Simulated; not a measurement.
Abstraction of Br: C4H9Br + BF2 → C4H9 + BBrF2

Species: C4H9Br `CC(C)(C)Br`, singlet; BF2 `F[B]F`, doublet; C4H9 (tert-butyl radical) `C[C](C)C`, doublet; BBrF2 `FB(F)Br`, singlet. A radical takes Br: the energy is the difference in strength between the C–Br bond broken and the B–Br bond made.

Shapes, held fixed at every level: PBE0-D4/def2-TZVP. Programs: an electronic-structure code. The zero-point and thermal change to 298 K, harmonic and unscaled (PBE0-D4/def2-TZVP), is -4.3 kJ/mol.

| level | kind | ΔH(298 K) (kJ/mol) | less CCSD(T)/def2-TZVPP |
| --- | --- | --- | --- |
| SPW92/def2-TZVPP | LDA | -140.9 | -6.7 |
| B3LYP-D4/def2-TZVPP | global hybrid | -147.9 | -13.7 |
| r2SCAN0-D4/def2-TZVPP | global hybrid | -152.6 | -18.4 |
| wB97M-V/def2-TZVPP | range-separated hybrid | -146.9 | -12.7 |
| wB97X-V/def2-TZVPP | range-separated hybrid | -145.4 | -11.2 |
| B2PLYP/def2-TZVPP | double hybrid | -145.2 | -11.0 |
| CCSD(T)/def2-TZVPP | coupled cluster or CI | -134.2 | 0.0 |

The highest level, CCSD(T)/def2-TZVPP, gives ΔH(298 K) = -134.2 kJ/mol; the levels span -152.6 to -134.2. The column of differences is taken from that level and isn't an error. No measured value is set beside it here. Open shells run unrestricted. Relativity is left out for Br. Outer-core shells of Br are correlated, in sets that cover them unevenly. CCSD(T)/def2-TZVPP lies outside the range of all other levels here, so it shouldn't be taken on trust.

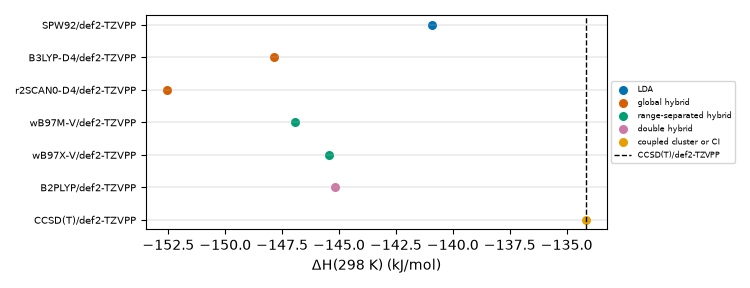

The values of the table, level by level.

Time and hardware: 32 timed runs behind this (inputs of 3 to 14 atoms) took 0.7 s to 11 min of wall time each (median 5.1 s), on 2 to 4 threads of various AMD EPYC, Arm Neoverse and Intel Xeon processors (where recorded), plus one NVIDIA H100 GPU for 8 of the runs. Some hosts and some GPUs were shared, so the times are rough. The program was a development build.
